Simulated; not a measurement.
**Molecular dynamics of HfNH3Cl3F (part 1 of 5)**

HfNH3Cl3F, computed with RHF/def2-SVP.

It belongs to a series of runs on one base structure; here: dynamics from the highest image of the converged band. Figures and captions count atoms from 1; the log counts them from 0 in places.

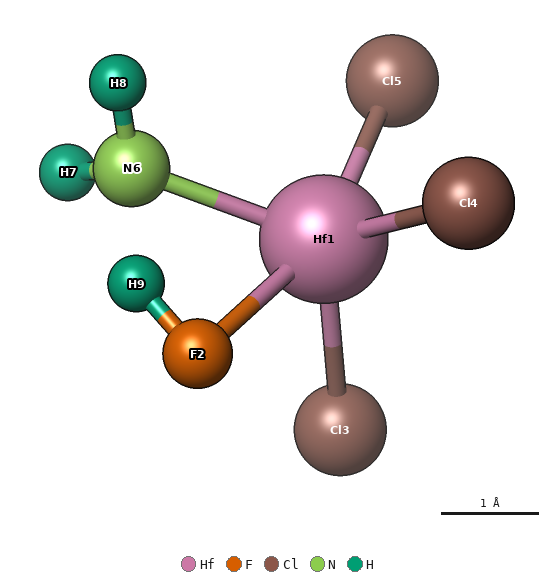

**Figure 1.** The input geometry (ball-and-stick view, seen at a tilt; atoms are numbered from 1 in the order of the input). Sticks mark near contacts.

## Summary

- outcome: finished
- mean temperature over the second half: 172 K
- trajectory: 200 steps, 100 fs
- ensemble: nve
- temperature in the input: 300.0 K
- time step: 0.5 fs
- potential energy (last step): −43030.8654 eV
- mean-field energy (last step): −43030.8654 eV
- largest force (length of the vector) (last step): 1.084 eV/Å
- hardware: 2 threads of Arm Neoverse V1, 24 GiB of memory available, shared host
- wall time: 8.5 min (CPU time 17 min)
- peak memory: 0.33 GiB

So short a trajectory is not equilibrated.

## Input file
```yaml
crystal:
  periodic: [false, false, false]
  atoms:
    - { symbol: Hf, position_ang: [-0.483818, 0.117905, -0.183982] }
    - { symbol: F, position_ang: [-0.316093, 0.915949, 1.968971] }
    - { symbol: Cl, position_ang: [1.557404, -1.035884, 0.186625] }
    - { symbol: Cl, position_ang: [-0.452595, 2.375674, -0.917113] }
    - { symbol: Cl, position_ang: [-1.304938, -0.99064, -2.118091] }
    - { symbol: "N", position_ang: [-2.089944, -0.40216, 1.14698] }
    - { symbol: H, position_ang: [-2.216198, -1.365426, 1.420911] }
    - { symbol: H, position_ang: [-3.013545, -0.028298, 0.986022] }
    - { symbol: H, position_ang: [-1.190575, 0.412879, 2.017076] }
basis:
  gaussian: { orbitals: def2-SVP }
hamiltonian:
  xc: hf
md:
  timestep: 0.5
  n_steps: 200
  ensemble: nve
  temperature: 300.0
  initial_velocities: maxwell_boltzmann
  seed: 2242
```

Launch command:
```bash
dft run input.yaml --threads 2 --pin off --max-ram 3072MiB --backend cpu --events-out ev --progress --plain --runs-dir out
```

## Log
```
Engine: dft, aarch64-unknown-linux-gnu
Functional definition: HF
  exchange = exact_x
  correlation = 0
1319 factors; integrals over basis functions are off by at most 4.5e-4 eV
mean field evaluation 1: about -43026.5521 eV, gradient 4.2e1 eV
mean field evaluation 2: about -43026.6728 eV, gradient 4.2e1 eV
mean field evaluation 4: about -43030.8997 eV, gradient 2.6e0 eV
mean field evaluation 8: about -43030.9420 eV, gradient 2.5e-1 eV
mean field -43030.94235820 eV, -1581.3579642437 hartree, gradient 4.5e-5 eV, S^2 0.000000; 0 other end points of the search recorded, 0 dependent functions left out
the calculation of the forces begins
reference -43030.94235820 eV, -1581.3579642437 hartree; 41, 41 occupied and 88, 88 virtual orbitals, 1319 factors
md step     0: t =     0.00 fs  T =   300.0 K  F+E_penalty+E_count = -43030.94235820 eV  E_kin = 0.271446 eV  conserved = -43030.67091221 eV  (38 SCF iters)
these checks for a lower state are left out or cut short: starts, cluster_reference, orbital_swaps, neighbouring_geometries, increment
1319 factors; integrals over basis functions are off by at most 4.3e-4 eV
mean field evaluation 16: about -43030.9379 eV, gradient 9.1e-1 eV
mean field -43030.94023680 eV, -1581.3578862836 hartree, gradient 2.6e-5 eV, S^2 0.000000; 0 other end points of the search recorded, 0 dependent functions left out
the calculation of the forces begins
reference -43030.94023680 eV, -1581.3578862836 hartree; 41, 41 occupied and 88, 88 virtual orbitals, 1319 factors
md step     1: t =     0.50 fs  T =   297.7 K  F+E_penalty+E_count = -43030.94023680 eV  E_kin = 0.269367 eV  conserved = -43030.67086984 eV  (37 SCF iters)
[... from here on the SCF iterations and repeated set-up lines of each step are left out, up to the last step ...]
md step     2: t =     1.00 fs  T =   291.3 K  F+E_penalty+E_count = -43030.93438616 eV  E_kin = 0.263619 eV  conserved = -43030.67076692 eV  (37 SCF iters)
md step     3: t =     1.50 fs  T =   282.6 K  F+E_penalty+E_count = -43030.92637769 eV  E_kin = 0.255734 eV  conserved = -43030.67064350 eV  (37 SCF iters)
md step     4: t =     2.00 fs  T =   273.6 K  F+E_penalty+E_count = -43030.91809319 eV  E_kin = 0.247543 eV  conserved = -43030.67055019 eV  (37 SCF iters)
md step     5: t =     2.50 fs  T =   265.7 K  F+E_penalty+E_count = -43030.91095159 eV  E_kin = 0.240430 eV  conserved = -43030.67052177 eV  (37 SCF iters)
md step     6: t =     3.00 fs  T =   259.5 K  F+E_penalty+E_count = -43030.90538680 eV  E_kin = 0.234829 eV  conserved = -43030.67055802 eV  (37 SCF iters)
md step     7: t =     3.50 fs  T =   254.4 K  F+E_penalty+E_count = -43030.90085290 eV  E_kin = 0.230226 eV  conserved = -43030.67062692 eV  (37 SCF iters)
md step     8: t =     4.00 fs  T =   249.4 K  F+E_penalty+E_count = -43030.89630742 eV  E_kin = 0.225621 eV  conserved = -43030.67068607 eV  (37 SCF iters)
md step     9: t =     4.50 fs  T =   243.3 K  F+E_penalty+E_count = -43030.89085625 eV  E_kin = 0.220150 eV  conserved = -43030.67070600 eV  (37 SCF iters)
md step    10: t =     5.00 fs  T =   236.0 K  F+E_penalty+E_count = -43030.88421134 eV  E_kin = 0.213530 eV  conserved = -43030.67068099 eV  (37 SCF iters)
md step    11: t =     5.50 fs  T =   227.8 K  F+E_penalty+E_count = -43030.87678354 eV  E_kin = 0.206157 eV  conserved = -43030.67062642 eV  (37 SCF iters)
md step    12: t =     6.00 fs  T =   219.8 K  F+E_penalty+E_count = -43030.86944252 eV  E_kin = 0.198874 eV  conserved = -43030.67056865 eV  (37 SCF iters)
md step    13: t =     6.50 fs  T =   212.8 K  F+E_penalty+E_count = -43030.86310425 eV  E_kin = 0.192572 eV  conserved = -43030.67053265 eV  (37 SCF iters)
md step    14: t =     7.00 fs  T =   207.6 K  F+E_penalty+E_count = -43030.85833807 eV  E_kin = 0.187805 eV  conserved = -43030.67053261 eV  (37 SCF iters)
md step    15: t =     7.50 fs  T =   204.0 K  F+E_penalty+E_count = -43030.85514445 eV  E_kin = 0.184578 eV  conserved = -43030.67056690 eV  (37 SCF iters)
md step    16: t =     8.00 fs  T =   201.5 K  F+E_penalty+E_count = -43030.85298434 eV  E_kin = 0.182366 eV  conserved = -43030.67061832 eV  (37 SCF iters)
md step    17: t =     8.50 fs  T =   199.4 K  F+E_penalty+E_count = -43030.85105350 eV  E_kin = 0.180393 eV  conserved = -43030.67066021 eV  (37 SCF iters)
md step    18: t =     9.00 fs  T =   196.8 K  F+E_penalty+E_count = -43030.84869908 eV  E_kin = 0.178031 eV  conserved = -43030.67066847 eV  (37 SCF iters)
md step    19: t =     9.50 fs  T =   193.6 K  F+E_penalty+E_count = -43030.84578865 eV  E_kin = 0.175153 eV  conserved = -43030.67063563 eV  (37 SCF iters)
md step    20: t =    10.00 fs  T =   190.4 K  F+E_penalty+E_count = -43030.84281663 eV  E_kin = 0.172237 eV  conserved = -43030.67057945 eV  (39 SCF iters)
md step    21: t =    10.50 fs  T =   188.0 K  F+E_penalty+E_count = -43030.84062673 eV  E_kin = 0.170090 eV  conserved = -43030.67053681 eV  (37 SCF iters)
md step    22: t =    11.00 fs  T =   187.1 K  F+E_penalty+E_count = -43030.83985056 eV  E_kin = 0.169308 eV  conserved = -43030.67054251 eV  (37 SCF iters)
md step    23: t =    11.50 fs  T =   187.6 K  F+E_penalty+E_count = -43030.84038692 eV  E_kin = 0.169782 eV  conserved = -43030.67060472 eV  (37 SCF iters)
md step    24: t =    12.00 fs  T =   188.5 K  F+E_penalty+E_count = -43030.84128436 eV  E_kin = 0.170588 eV  conserved = -43030.67069627 eV  (38 SCF iters)
md step    25: t =    12.50 fs  T =   188.3 K  F+E_penalty+E_count = -43030.84115502 eV  E_kin = 0.170386 eV  conserved = -43030.67076931 eV  (38 SCF iters)
md step    26: t =    13.00 fs  T =   185.8 K  F+E_penalty+E_count = -43030.83889902 eV  E_kin = 0.168116 eV  conserved = -43030.67078338 eV  (38 SCF iters)
md step    27: t =    13.50 fs  T =   180.8 K  F+E_penalty+E_count = -43030.83432126 eV  E_kin = 0.163594 eV  conserved = -43030.67072727 eV  (38 SCF iters)
md step    28: t =    14.00 fs  T =   174.3 K  F+E_penalty+E_count = -43030.82830479 eV  E_kin = 0.157681 eV  conserved = -43030.67062353 eV  (38 SCF iters)
md step    29: t =    14.50 fs  T =   167.9 K  F+E_penalty+E_count = -43030.82246716 eV  E_kin = 0.151951 eV  conserved = -43030.67051605 eV  (28 SCF iters)
md step    30: t =    15.00 fs  T =   163.6 K  F+E_penalty+E_count = -43030.81848408 eV  E_kin = 0.148035 eV  conserved = -43030.67044948 eV  (28 SCF iters)
md step    31: t =    15.50 fs  T =   162.4 K  F+E_penalty+E_count = -43030.81739633 eV  E_kin = 0.146946 eV  conserved = -43030.67045034 eV  (28 SCF iters)
md step    32: t =    16.00 fs  T =   164.3 K  F+E_penalty+E_count = -43030.81919364 eV  E_kin = 0.148676 eV  conserved = -43030.67051733 eV  (28 SCF iters)
md step    33: t =    16.50 fs  T =   168.2 K  F+E_penalty+E_count = -43030.82283055 eV  E_kin = 0.152207 eV  conserved = -43030.67062327 eV  (28 SCF iters)
md step    34: t =    17.00 fs  T =   172.3 K  F+E_penalty+E_count = -43030.82664936 eV  E_kin = 0.155923 eV  conserved = -43030.67072602 eV  (28 SCF iters)
md step    35: t =    17.50 fs  T =   174.9 K  F+E_penalty+E_count = -43030.82904013 eV  E_kin = 0.158256 eV  conserved = -43030.67078409 eV  (28 SCF iters)
md step    36: t =    18.00 fs  T =   175.0 K  F+E_penalty+E_count = -43030.82909143 eV  E_kin = 0.158319 eV  conserved = -43030.67077230 eV  (28 SCF iters)
md step    37: t =    18.50 fs  T =   172.7 K  F+E_penalty+E_count = -43030.82698046 eV  E_kin = 0.156287 eV  conserved = -43030.67069373 eV  (28 SCF iters)
md step    38: t =    19.00 fs  T =   169.5 K  F+E_penalty+E_count = -43030.82391956 eV  E_kin = 0.153338 eV  conserved = -43030.67058166 eV  (28 SCF iters)
md step    39: t =    19.50 fs  T =   167.1 K  F+E_penalty+E_count = -43030.82163827 eV  E_kin = 0.151152 eV  conserved = -43030.67048617 eV  (28 SCF iters)
md step    40: t =    20.00 fs  T =   167.1 K  F+E_penalty+E_count = -43030.82161006 eV  E_kin = 0.151160 eV  conserved = -43030.67044971 eV  (27 SCF iters)
md step    41: t =    20.50 fs  T =   170.1 K  F+E_penalty+E_count = -43030.82440009 eV  E_kin = 0.153915 eV  conserved = -43030.67048495 eV  (27 SCF iters)
md step    42: t =    21.00 fs  T =   175.6 K  F+E_penalty+E_count = -43030.82946730 eV  E_kin = 0.158897 eV  conserved = -43030.67057041 eV  (28 SCF iters)
md step    43: t =    21.50 fs  T =   182.2 K  F+E_penalty+E_count = -43030.83548846 eV  E_kin = 0.164823 eV  conserved = -43030.67066584 eV  (29 SCF iters)
md step    44: t =    22.00 fs  T =   188.2 K  F+E_penalty+E_count = -43030.84097762 eV  E_kin = 0.170243 eV  conserved = -43030.67073439 eV  (29 SCF iters)
md step    45: t =    22.50 fs  T =   192.4 K  F+E_penalty+E_count = -43030.84486619 eV  E_kin = 0.174110 eV  conserved = -43030.67075650 eV  (28 SCF iters)
md step    46: t =    23.00 fs  T =   194.6 K  F+E_penalty+E_count = -43030.84682173 eV  E_kin = 0.176091 eV  conserved = -43030.67073117 eV  (39 SCF iters)
md step    47: t =    23.50 fs  T =   195.2 K  F+E_penalty+E_count = -43030.84727078 eV  E_kin = 0.176600 eV  conserved = -43030.67067047 eV  (28 SCF iters)
md step    48: t =    24.00 fs  T =   195.2 K  F+E_penalty+E_count = -43030.84720093 eV  E_kin = 0.176606 eV  conserved = -43030.67059504 eV  (28 SCF iters)
md step    49: t =    24.50 fs  T =   195.9 K  F+E_penalty+E_count = -43030.84781832 eV  E_kin = 0.177287 eV  conserved = -43030.67053164 eV  (29 SCF iters)
md step    50: t =    25.00 fs  T =   198.5 K  F+E_penalty+E_count = -43030.85011041 eV  E_kin = 0.179601 eV  conserved = -43030.67050913 eV  (38 SCF iters)
md step    51: t =    25.50 fs  T =   203.2 K  F+E_penalty+E_count = -43030.85439788 eV  E_kin = 0.183851 eV  conserved = -43030.67054670 eV  (40 SCF iters)
md step    52: t =    26.00 fs  T =   209.3 K  F+E_penalty+E_count = -43030.86006016 eV  E_kin = 0.189422 eV  conserved = -43030.67063858 eV  (40 SCF iters)
md step    53: t =    26.50 fs  T =   215.4 K  F+E_penalty+E_count = -43030.86565368 eV  E_kin = 0.194906 eV  conserved = -43030.67074811 eV  (40 SCF iters)
md step    54: t =    27.00 fs  T =   219.6 K  F+E_penalty+E_count = -43030.86948509 eV  E_kin = 0.198661 eV  conserved = -43030.67082437 eV  (39 SCF iters)
md step    55: t =    27.50 fs  T =   220.6 K  F+E_penalty+E_count = -43030.87039199 eV  E_kin = 0.199561 eV  conserved = -43030.67083069 eV  (39 SCF iters)
md step    56: t =    28.00 fs  T =   218.3 K  F+E_penalty+E_count = -43030.86829130 eV  E_kin = 0.197523 eV  conserved = -43030.67076831 eV  (40 SCF iters)
md step    57: t =    28.50 fs  T =   213.8 K  F+E_penalty+E_count = -43030.86415833 eV  E_kin = 0.193484 eV  conserved = -43030.67067399 eV  (39 SCF iters)
md step    58: t =    29.00 fs  T =   208.7 K  F+E_penalty+E_count = -43030.85946973 eV  E_kin = 0.188875 eV  conserved = -43030.67059520 eV  (40 SCF iters)
md step    59: t =    29.50 fs  T =   204.4 K  F+E_penalty+E_count = -43030.85547747 eV  E_kin = 0.184915 eV  conserved = -43030.67056235 eV  (39 SCF iters)
md step    60: t =    30.00 fs  T =   201.3 K  F+E_penalty+E_count = -43030.85273070 eV  E_kin = 0.182153 eV  conserved = -43030.67057727 eV  (39 SCF iters)
md step    61: t =    30.50 fs  T =   199.4 K  F+E_penalty+E_count = -43030.85102616 eV  E_kin = 0.180404 eV  conserved = -43030.67062207 eV  (29 SCF iters)
md step    62: t =    31.00 fs  T =   197.8 K  F+E_penalty+E_count = -43030.84967112 eV  E_kin = 0.178996 eV  conserved = -43030.67067520 eV  (29 SCF iters)
md step    63: t =    31.50 fs  T =   195.7 K  F+E_penalty+E_count = -43030.84782488 eV  E_kin = 0.177105 eV  conserved = -43030.67072031 eV  (29 SCF iters)
md step    64: t =    32.00 fs  T =   192.3 K  F+E_penalty+E_count = -43030.84477930 eV  E_kin = 0.174035 eV  conserved = -43030.67074398 eV  (30 SCF iters)
md step    65: t =    32.50 fs  T =   187.3 K  F+E_penalty+E_count = -43030.84019268 eV  E_kin = 0.169461 eV  conserved = -43030.67073137 eV  (29 SCF iters)
md step    66: t =    33.00 fs  T =   180.9 K  F+E_penalty+E_count = -43030.83432427 eV  E_kin = 0.163654 eV  conserved = -43030.67067072 eV  (30 SCF iters)
md step    67: t =    33.50 fs  T =   174.2 K  F+E_penalty+E_count = -43030.82818680 eV  E_kin = 0.157616 eV  conserved = -43030.67057066 eV  (29 SCF iters)
md step    68: t =    34.00 fs  T =   169.0 K  F+E_penalty+E_count = -43030.82336940 eV  E_kin = 0.152895 eV  conserved = -43030.67047398 eV  (30 SCF iters)
md step    69: t =    34.50 fs  T =   166.8 K  F+E_penalty+E_count = -43030.82135632 eV  E_kin = 0.150912 eV  conserved = -43030.67044384 eV  (39 SCF iters)
md step    70: t =    35.00 fs  T =   168.1 K  F+E_penalty+E_count = -43030.82258425 eV  E_kin = 0.152068 eV  conserved = -43030.67051634 eV  (29 SCF iters)
md step    71: t =    35.50 fs  T =   171.6 K  F+E_penalty+E_count = -43030.82593417 eV  E_kin = 0.155275 eV  conserved = -43030.67065952 eV  (28 SCF iters)
md step    72: t =    36.00 fs  T =   175.1 K  F+E_penalty+E_count = -43030.82923269 eV  E_kin = 0.158446 eV  conserved = -43030.67078644 eV  (39 SCF iters)
md step    73: t =    36.50 fs  T =   176.5 K  F+E_penalty+E_count = -43030.83055544 eV  E_kin = 0.159737 eV  conserved = -43030.67081834 eV  (38 SCF iters)
md step    74: t =    37.00 fs  T =   175.4 K  F+E_penalty+E_count = -43030.82941001 eV  E_kin = 0.158669 eV  conserved = -43030.67074056 eV  (39 SCF iters)
md step    75: t =    37.50 fs  T =   172.8 K  F+E_penalty+E_count = -43030.82697056 eV  E_kin = 0.156364 eV  conserved = -43030.67060624 eV  (38 SCF iters)
md step    76: t =    38.00 fs  T =   171.1 K  F+E_penalty+E_count = -43030.82531905 eV  E_kin = 0.154798 eV  conserved = -43030.67052150 eV  (39 SCF iters)
md step    77: t =    38.50 fs  T =   172.0 K  F+E_penalty+E_count = -43030.82613639 eV  E_kin = 0.155648 eV  conserved = -43030.67048810 eV  (39 SCF iters)
md step    78: t =    39.00 fs  T =   176.2 K  F+E_penalty+E_count = -43030.82997819 eV  E_kin = 0.159433 eV  conserved = -43030.67054553 eV  (39 SCF iters)
md step    79: t =    39.50 fs  T =   182.7 K  F+E_penalty+E_count = -43030.83595558 eV  E_kin = 0.165289 eV  conserved = -43030.67066624 eV  (39 SCF iters)
md step    80: t =    40.00 fs  T =   189.4 K  F+E_penalty+E_count = -43030.84218155 eV  E_kin = 0.171381 eV  conserved = -43030.67080093 eV  (39 SCF iters)
md step    81: t =    40.50 fs  T =   194.1 K  F+E_penalty+E_count = -43030.84656214 eV  E_kin = 0.175669 eV  conserved = -43030.67089281 eV  (39 SCF iters)
md step    82: t =    41.00 fs  T =   195.4 K  F+E_penalty+E_count = -43030.84770746 eV  E_kin = 0.176815 eV  conserved = -43030.67089248 eV  (39 SCF iters)
md step    83: t =    41.50 fs  T =   193.3 K  F+E_penalty+E_count = -43030.84570227 eV  E_kin = 0.174922 eV  conserved = -43030.67077987 eV  (39 SCF iters)
md step    84: t =    42.00 fs  T =   189.8 K  F+E_penalty+E_count = -43030.84237013 eV  E_kin = 0.171777 eV  conserved = -43030.67059335 eV  (39 SCF iters)
md step    85: t =    42.50 fs  T =   188.1 K  F+E_penalty+E_count = -43030.84062932 eV  E_kin = 0.170197 eV  conserved = -43030.67043186 eV  (39 SCF iters)
md step    86: t =    43.00 fs  T =   190.7 K  F+E_penalty+E_count = -43030.84295361 eV  E_kin = 0.172550 eV  conserved = -43030.67040376 eV  (39 SCF iters)
md step    87: t =    43.50 fs  T =   198.1 K  F+E_penalty+E_count = -43030.84974786 eV  E_kin = 0.179205 eV  conserved = -43030.67054261 eV  (39 SCF iters)
md step    88: t =    44.00 fs  T =   207.9 K  F+E_penalty+E_count = -43030.85887352 eV  E_kin = 0.188105 eV  conserved = -43030.67076824 eV  (40 SCF iters)
md step    89: t =    44.50 fs  T =   216.5 K  F+E_penalty+E_count = -43030.86686038 eV  E_kin = 0.195918 eV  conserved = -43030.67094282 eV  (40 SCF iters)
md step    90: t =    45.00 fs  T =   221.1 K  F+E_penalty+E_count = -43030.87099720 eV  E_kin = 0.200031 eV  conserved = -43030.67096660 eV  (39 SCF iters)
md step    91: t =    45.50 fs  T =   221.1 K  F+E_penalty+E_count = -43030.87086642 eV  E_kin = 0.200031 eV  conserved = -43030.67083582 eV  (39 SCF iters)
md step    92: t =    46.00 fs  T =   218.6 K  F+E_penalty+E_count = -43030.86843471 eV  E_kin = 0.197803 eV  conserved = -43030.67063139 eV  (40 SCF iters)
md step    93: t =    46.50 fs  T =   217.0 K  F+E_penalty+E_count = -43030.86683147 eV  E_kin = 0.196366 eV  conserved = -43030.67046551 eV  (40 SCF iters)
md step    94: t =    47.00 fs  T =   219.0 K  F+E_penalty+E_count = -43030.86861123 eV  E_kin = 0.198186 eV  conserved = -43030.67042519 eV  (39 SCF iters)
md step    95: t =    47.50 fs  T =   225.3 K  F+E_penalty+E_count = -43030.87439423 eV  E_kin = 0.203860 eV  conserved = -43030.67053438 eV  (39 SCF iters)
md step    96: t =    48.00 fs  T =   234.0 K  F+E_penalty+E_count = -43030.88249207 eV  E_kin = 0.211747 eV  conserved = -43030.67074483 eV  (39 SCF iters)
md step    97: t =    48.50 fs  T =   241.7 K  F+E_penalty+E_count = -43030.88966127 eV  E_kin = 0.218704 eV  conserved = -43030.67095774 eV  (39 SCF iters)
md step    98: t =    49.00 fs  T =   244.9 K  F+E_penalty+E_count = -43030.89265699 eV  E_kin = 0.221593 eV  conserved = -43030.67106357 eV  (39 SCF iters)
md step    99: t =    49.50 fs  T =   242.0 K  F+E_penalty+E_count = -43030.88992741 eV  E_kin = 0.218931 eV  conserved = -43030.67099618 eV  (39 SCF iters)
md step   100: t =    50.00 fs  T =   234.1 K  F+E_penalty+E_count = -43030.88260323 eV  E_kin = 0.211823 eV  conserved = -43030.67078017 eV  (39 SCF iters)
md step   101: t =    50.50 fs  T =   224.9 K  F+E_penalty+E_count = -43030.87406978 eV  E_kin = 0.203533 eV  conserved = -43030.67053706 eV  (39 SCF iters)
md step   102: t =    51.00 fs  T =   218.5 K  F+E_penalty+E_count = -43030.86808656 eV  E_kin = 0.197669 eV  conserved = -43030.67041706 eV  (39 SCF iters)
md step   103: t =    51.50 fs  T =   216.6 K  F+E_penalty+E_count = -43030.86651273 eV  E_kin = 0.196022 eV  conserved = -43030.67049060 eV  (39 SCF iters)
md step   104: t =    52.00 fs  T =   218.3 K  F+E_penalty+E_count = -43030.86824731 eV  E_kin = 0.197552 eV  conserved = -43030.67069542 eV  (39 SCF iters)
md step   105: t =    52.50 fs  T =   220.2 K  F+E_penalty+E_count = -43030.87015058 eV  E_kin = 0.199258 eV  conserved = -43030.67089275 eV  (39 SCF iters)
md step   106: t =    53.00 fs  T =   219.0 K  F+E_penalty+E_count = -43030.86913697 eV  E_kin = 0.198166 eV  conserved = -43030.67097085 eV  (39 SCF iters)
md step   107: t =    53.50 fs  T =   213.3 K  F+E_penalty+E_count = -43030.86391762 eV  E_kin = 0.193016 eV  conserved = -43030.67090161 eV  (39 SCF iters)
md step   108: t =    54.00 fs  T =   204.2 K  F+E_penalty+E_count = -43030.85548845 eV  E_kin = 0.184756 eV  conserved = -43030.67073222 eV  (39 SCF iters)
```
